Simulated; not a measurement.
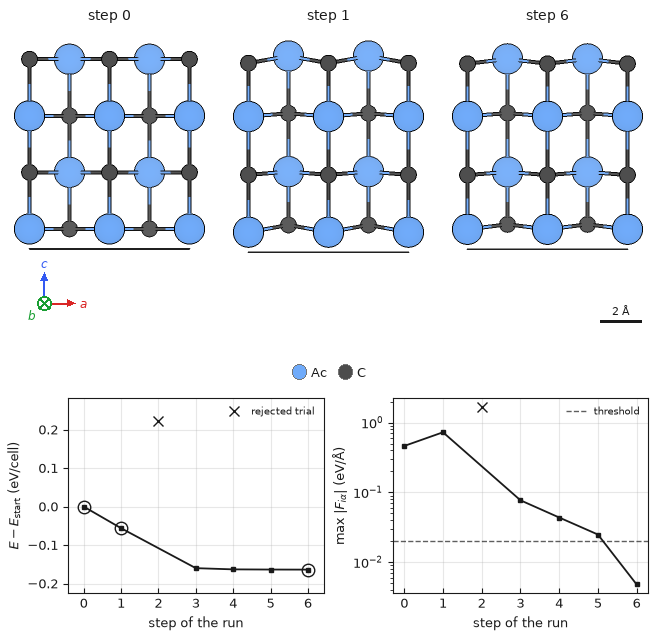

Frames of a relaxation of a slab of composition AcC (cut from the Fm-3m phase), marked on the history of the run. The picture is a ball-and-stick view of the 2 × 2 repeat of the cell, outlined in the plane, without the vacuum, seen along the b axis.

The slab is the (1 0 0) face of AcC.

All numbers below come from DFT PBE, scalar-relativistic, plane waves, PAW.

Input file:
```yaml
crystal:
  lattice:
    - [3.9874582609, 0.0, 0.0]
    - [0.0, 3.9874582609, 0.0]
    - [0.0, 0.0, 23.458676328]
  atoms:
    - { symbol: Ac, position: [0.0, 0.0, 0.3197111335] }
    - { symbol: C, position: [0.5, 0.5, 0.3197111335] }
    - { symbol: Ac, position: [0.5, 0.5, 0.4399037112] }
    - { symbol: C, position: [0.0, 0.0, 0.4399037112] }
    - { symbol: Ac, position: [0.0, 0.0, 0.5600962888] }
    - { symbol: C, position: [0.5, 0.5, 0.5600962888] }
    - { symbol: Ac, position: [0.5, 0.5, 0.6802888665] }
    - { symbol: C, position: [0.0, 0.0, 0.6802888665] }
basis:
  ecutwfc: 600
  ecutrho_ratio: 5
kpoints:
  mp_grid: { grid: [9, 9, 1] }
hamiltonian:
  xc: pbe
scf:
  occupations: { method: gaussian, width: 0.1 }
output:
  forces: true
  eigenvalues: true
  write_density: true
  write_potential: true
  elf: true
  volumetric_format: npy
relax:
  adjacent_minimum: "off"
  f_tol: 0.02
  max_steps: 60
efield:
  axis: 3
  dipole_correction: true
  ramp_width: 0.04
```

Launched with:
```bash
dft run input.yaml --threads 2 --pin off --max-ram 4096MiB --backend cpu --events-out ev --progress --plain --runs-dir out
```

Question: What happens along the run?

Answer: The largest moves relative to the structure's centre, 0.23 Å, are those of C2 and C8. C8 goes along the normal (−c). Largest moves by element: C 0.23 Å, Ac 0.02 Å. The cell stays as it was. Among the contacts that change: Ac5–C8 2.820 → 2.617 Å, Ac1–C4 2.820 → 2.703 Å, Ac3–C6 2.820 → 2.931 Å, Ac1–C2 2.820 → 2.830 Å. Bond angles that change, for instance: Ac1–C2–Ac1 180.0° → 170.1°, C2–Ac1–C2 180.0° → 170.1°, C4–Ac3–C4 180.0° → 173.6°. Over 5 accepted moves (6 points after the start) the energy falls by 0.164 eV per cell of the calculation. Largest force component: 0.46 eV/Å at the start, 0.0048 eV/Å at the end. The line search rejected the trial step at point 2 of the run, counted from 0. The run took 4.1 min on 2 threads of Arm Neoverse V2 (shared host), peak memory 1.5 GiB. From step 0 to 1: C atoms move most (0.19 Å), energy −56.1 meV per cell of the calculation. From step 1 to 6: Ac atoms move most (0.14 Å), energy −0.108 eV per cell of the calculation.
